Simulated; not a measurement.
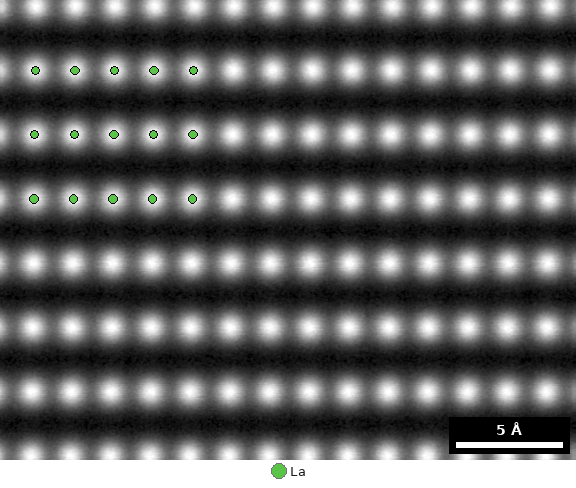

Integrated-DPC-like image of La (P6_3/mmc, No. 194) along [210]. Simulated as the projected potential of neutral atoms (B = 0.5 Å²) blurred by a 0.71 Å probe, the thin-sample limit of integrated differential phase contrast. The display is stretched by a gamma of 0.65; percentages refer to the linear signal. Shot noise and a slight drift were added. Model: the input geometry of a calculation; the starting structure was generated, so it need not be a known form of this composition.

Coloured dots in one corner mark the columns of the model.

Interpret the image.

Answer. The columns repeat on a rectangular net of 1.88 × 3.06 Å (plane group p2mm). All columns are alike (La). The shortest distance between visible columns is 1.88 Å in projection. Along the beam the structure repeats every 6.52 Å (by the cell; the image doesn't show it).

Timing: the PBE single point behind this (2 atoms in its input) took 33 s (wall time) on 2 threads (processor not recorded). The program was a development build.
